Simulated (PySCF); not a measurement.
**F5P (Phosphorus pentafluoride): density, localisation and related maps**

The calculation's input:

```
{"job": {"kind": "nmr", "xc": "PBE0", "basis": "pcSseg-2"}, "charge": 0, "multiplicity": 1}
F      1.094640    -0.431872    -1.066957
P      0.003631    -0.004701    -0.007704
F      0.769065     1.308764     0.250675
F      0.325393    -1.258353     0.829833
F     -1.081658    -0.067685    -1.101120
F     -1.087536     0.423598     1.050514
```

Launched as:

```sh
OMP_NUM_THREADS=2 python probes_run.py task.json out
```

Geometry: PBE0-D3(BJ)/def2-TZVP.

Level of theory: PBE0/pcSseg-2, SCF density, gas phase, non-relativistic (PySCF).

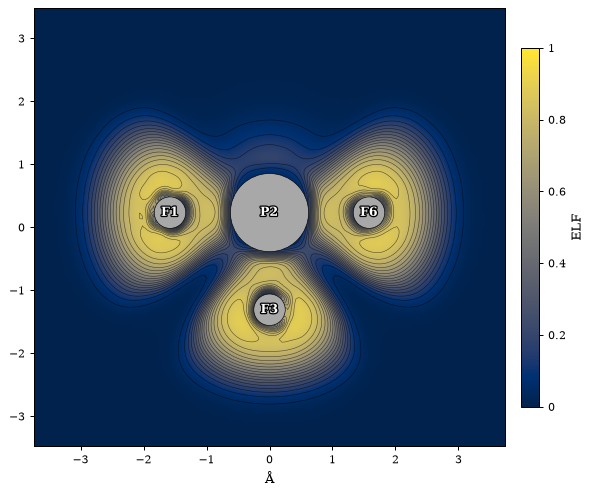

Figure 1. Electron localisation function on the plane of atoms F1, P2 and F3. Grey discs cover the atomic cores.

Question: What does the map show?

Answer: The section cuts through F and P sites.
P–F (1.54 Å): the ELF peaks at about 0.80 between the atoms: a polar covalent bond.
The ELF also peaks beside F3, F6 and F1, away from the bonds: lone-pair regions.

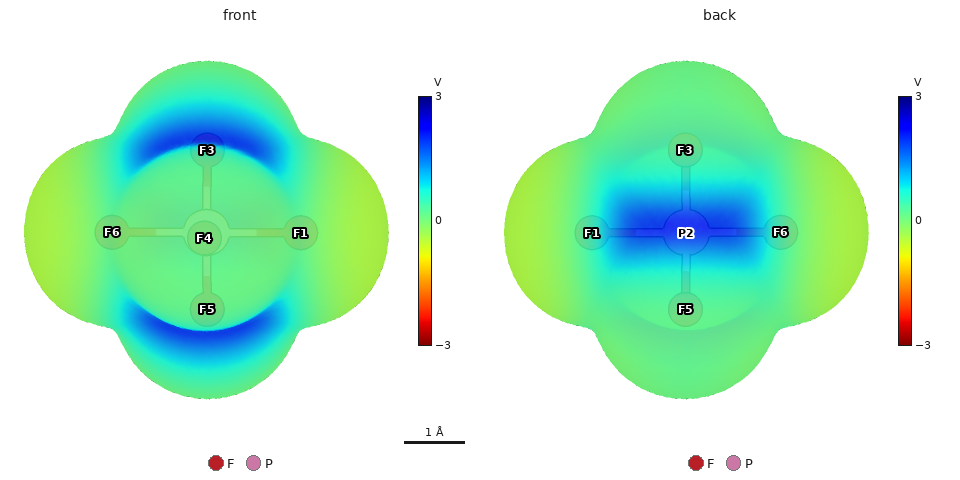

Figure 2. The electrostatic potential painted on the density surface at 0.002 e/bohr³, seen from the front and from behind; red is negative and blue positive.

Question: Describe the electrostatic potential map.

Answer: The most negative region (about −0.4 V) lies over F1 and F6, the most positive (about +2.0 V) over P2.

The PBE0/pcSseg-2 NMR shielding run behind this (6 atoms in its input) took 15 s (wall time) on 2 threads of AMD EPYC 7R43, with a peak memory of 1.2 GiB. The host was shared, so the time is rough.
